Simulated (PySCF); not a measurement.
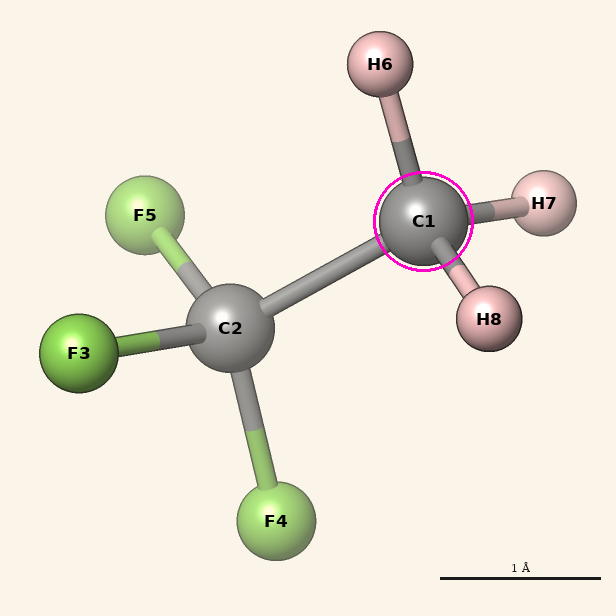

Orthographic view. Distant atoms are faded towards the background colour. The computed structure is the end point of a PBE0-D3(BJ)/def2-SVP optimisation. No frequency run is at hand to confirm it as a minimum.

> Which atoms are bonded to the circled atom?

The circled atom is C1; it is bonded to C2, H6, H7, H8.

> Which atom is farthest from the viewer?

F5, 1.3 Å behind the mean position.

> Of C2 and F3, which is nearer the viewer?

F3; the bond to C2 points away from the viewer, so it looks shorter than its 1.34 Å.

The PBE0-D3(BJ)/def2-SVP geometry optimisation behind this (8 atoms in its input) took 11 s of wall time on one thread (processor not recorded).
